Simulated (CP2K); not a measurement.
# MNDOD run of C3H4O (SMILES C[C]C=O)

What is the energy change on altering one bond length of C3H4O at MNDOD? 

Program for the calculation: CP2K 2026.2.

6 further runs of the same task are left out: 3 that didn't finish, 3 set aside as unsound or not needed.

**1. The structure to begin with**

C3H4O: 8 atoms, total charge 0, spin state triplet. SMILES: `C[C]C=O`. Geometry: relaxed at GFN2-xTB.

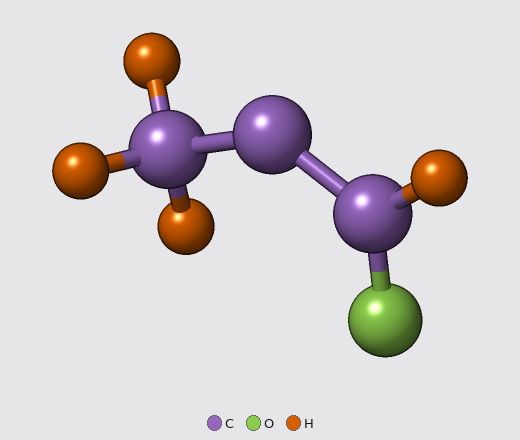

Viewed from a chosen angle; carbon purple, oxygen green, hydrogen orange.

**2. The energy at MNDOD**

mol.inp

```
&FORCE_EVAL
 METHOD Quickstep
 &DFT
  CHARGE 0
  MULTIPLICITY 3
  SPIN_POLARIZED T
  &QS
   METHOD MNDOD
   EPS_DEFAULT 1.0E-10
   &SE
    &COULOMB
     CUTOFF [angstrom] 50
     RC_RANGE [angstrom] 0
    &END COULOMB
    &EXCHANGE
     CUTOFF [angstrom] 50
     RC_RANGE [angstrom] 0
    &END EXCHANGE
   &END SE
  &END QS
  &POISSON
   PERIODIC NONE
   POISSON_SOLVER ANALYTIC
  &END POISSON
  &SCF
   SCF_GUESS ATOMIC
   EPS_SCF 1.0E-06
   MAX_SCF 100
   ADDED_MOS 2
   &DIAGONALIZATION
    ALGORITHM STANDARD
   &END DIAGONALIZATION
   &MIXING
    METHOD DIRECT_P_MIXING
    ALPHA 0.4
   &END MIXING
  &END SCF
  ! extra output
  &PRINT
   &MOMENTS
    PERIODIC F
    REFERENCE COM
    MAX_MOMENT 1
   &END MOMENTS
   &MO ON
    ENERGIES T
    OCCUPATION_NUMBERS T
    NDIGITS 6
    &EACH
     QS_SCF 0
    &END EACH
    ADD_LAST NUMERIC
   &END MO
   &HIRSHFELD OFF
   &END HIRSHFELD
  &END PRINT
 &END DFT
 ! structure
 &SUBSYS
  ! vacuum box
  &CELL
   ABC [angstrom] 11.8 14.1 11.9
   PERIODIC NONE
  &END CELL
  &COORD
   C     -0.038800     1.122270     0.171900
   C      0.515320    -0.091880    -0.376230
   C      0.140960    -1.435360    -0.294090
   O     -0.861390    -1.773280     0.343220
   H      0.003820     1.929170    -0.562860
   H     -1.077790     0.979620     0.490610
   H      0.547880     1.441150     1.038840
   H      0.769990    -2.171690    -0.811390
  &END COORD
  &TOPOLOGY
   &CENTER_COORDINATES
   &END CENTER_COORDINATES
  &END TOPOLOGY
 &END SUBSYS
&END FORCE_EVAL

&GLOBAL
 PROJECT mol
 RUN_TYPE ENERGY
 PRINT_LEVEL MEDIUM
&END GLOBAL
```

Started as:

```console
OMP_NUM_THREADS=1 cp2k.psmp -i mol.inp -o mol.out
```

Output (excerpt; [...] marks lines left out):

```text
CP2K| version string:                                       CP2K version 2026.2
[...]
 GLOBAL| Method name                                                        CP2K
[...]
 GLOBAL| Run type                                                         ENERGY
[...]
                             - Atoms:                                          8
[...]
                             - Spherical basis functions:                     20
[...]
 Number of electrons:                                                         12
[...]
     1 P_Mix/Diag. 0.40E+00    0.0     0.40215110       -21.4497786638 -2.14E+01
[...]
    22 DIIS/Diag.  0.54E-06    0.0     0.00000047       -27.9247905403 -6.85E-12
  *** SCF run converged in    22 steps ***
  Core-core repulsion energy [eV]:                           1287.09148046382188
  Core Hamiltonian energy [eV]:                             -1196.04355704227578
  Two-electron integral energy [eV]:                        -1701.84023585464342
  Electronic energy [eV]:                                   -2046.96367496959738
  Total energy [eV]:                                         -759.87219450577561
  Atomic reference energy [eV]:                               760.84704955907000
  Heat of formation [kcal/mol]:                                22.48069336680533
[...]
 SE_DIPOLE| Moment [Debye]         -1.25937926      -1.15213043       0.70246920
 SE_DIPOLE| Derivative [a.u.]       0.00000000       0.00000000       0.00000000
 ENERGY| Total FORCE_EVAL ( QS ) energy [hartree]            -27.924790540290452
[...]
```

Wall time 1.1 s (1 thread of Intel Xeon Platinum 8488C (Sapphire Rapids), shared host); peak memory 0.19 GiB.

**3. The distorted shape**

molecule.inp

```
&GLOBAL
    PROJECT molecule
    RUN_TYPE ENERGY
    PRINT_LEVEL MEDIUM
&END GLOBAL
&FORCE_EVAL
    METHOD QUICKSTEP
    &DFT
        MULTIPLICITY 3
        UKS T
        &QS
            METHOD MNDOD
            EPS_DEFAULT 1.0E-10
            &SE
                &COULOMB
                    CUTOFF [angstrom] 50
                    RC_RANGE [angstrom] 0
                &END COULOMB
                &EXCHANGE
                    CUTOFF [angstrom] 50
                    RC_RANGE [angstrom] 0
                &END EXCHANGE
            &END SE
        &END QS
        &POISSON
            PERIODIC NONE
            POISSON_SOLVER ANALYTIC
        &END POISSON
        &SCF
            SCF_GUESS ATOMIC
            EPS_SCF 1.0E-06
            MAX_SCF 40
            &OT
                MINIMIZER CG
                PRECONDITIONER FULL_SINGLE_INVERSE
            &END OT
            &OUTER_SCF
                EPS_SCF 1.0E-06
                MAX_SCF 10
            &END OUTER_SCF
        &END SCF
        &PRINT
            &MOMENTS
                PERIODIC F
                REFERENCE COM
                MAX_MOMENT 1
            &END MOMENTS
            &MO_CUBES
                NLUMO 3
                NHOMO -1
                WRITE_CUBE F
            &END MO_CUBES
            &HIRSHFELD OFF
            &END HIRSHFELD
        &END PRINT
    &END DFT
    &SUBSYS
        &CELL
            ABC 12.6 14.1 11.9
            PERIODIC NONE
        &END CELL
        &COORD
            C      0.963578     1.460199    -0.465428
            C      1.517698     0.246049    -1.013558
            C      1.143338    -1.097431    -0.931418
            O     -0.861390    -1.773280     0.343220
            H      1.006198     2.267099    -1.200188
            H     -0.075412     1.317549    -0.146718
            H      1.550258     1.779079     0.401512
            H      1.772368    -1.833761    -1.448718
        &END COORD
        &TOPOLOGY
            &CENTER_COORDINATES
            &END CENTER_COORDINATES
        &END TOPOLOGY
    &END SUBSYS
&END FORCE_EVAL
```

Started as:

```console
OMP_NUM_THREADS=1 cp2k.psmp -i molecule.inp -o molecule.out
```

Output (excerpt; [...] marks lines left out):

```text
CP2K| version string:                                       CP2K version 2026.2
[...]
 GLOBAL| Method name                                                        CP2K
[...]
 GLOBAL| Run type                                                         ENERGY
[...]
                             - Atoms:                                          8
[...]
                             - Spherical basis functions:                     20
[...]
 Number of electrons:                                                         12
[...]
     1 OT CG       0.80E-01    0.0     0.19816177       -23.0949472535 -2.31E+01
[...]
    38 OT CG       0.50E+00    0.0     0.00000078       -27.7039770806 -4.44E-10
  *** SCF run converged in    38 steps ***
  Core-core repulsion energy [eV]:                           1105.40097091586858
  Core Hamiltonian energy [eV]:                             -1165.76372732693721
  Two-electron integral energy [eV]:                        -1387.00159656555729
  Electronic energy [eV]:                                   -1859.26452560971597
  Total energy [eV]:                                         -753.86355469384739
  Atomic reference energy [eV]:                               760.84704955907000
  Heat of formation [kcal/mol]:                               161.04323013271295
[...]
 SE_DIPOLE| Moment [Debye]         -0.08779314      -0.27517704       0.03201217
 SE_DIPOLE| Derivative [a.u.]       0.00000000       0.00000000       0.00000000
 *** WARNING in qs_scf_post_se.F:140 :: Printing of MO cube files not ***
 *** implemented for Semi-Empirical method.                           ***
 ENERGY| Total FORCE_EVAL ( QS ) energy [hartree]            -27.703977080614806
[...]
```

Wall time 6.3 s (1 thread of Intel Xeon Platinum 8488C (Sapphire Rapids), shared host); peak memory 0.19 GiB.

**4. Summary of results**

At MNDOD:

| quantity | value |
| --- | --- |
| first shape: total energy | -27.92479 Eh |
| first shape: dipole moment | 1.85 D |
| first shape: HOMO energy (highest over α and β) | -10.49 eV |
| first shape: LUMO energy (lowest over α and β) | -0.50 eV |
| first shape: heat of formation | 22.5 kcal/mol |
| distorted shape: total energy | -27.70398 Eh |
| distorted shape: dipole moment | 0.29 D |
| distorted shape: heat of formation | 161.0 kcal/mol |
| energy change with the C3–O4 bond stretched from 1.235 to 2.470 Å | 6.009 eV |

In words: With the C3–O4 bond stretched from 1.235 to 2.470 Å the energy rises by 6.01 eV (139 kcal/mol). The first shape isn't relaxed at this level, so the change isn't measured from a minimum.
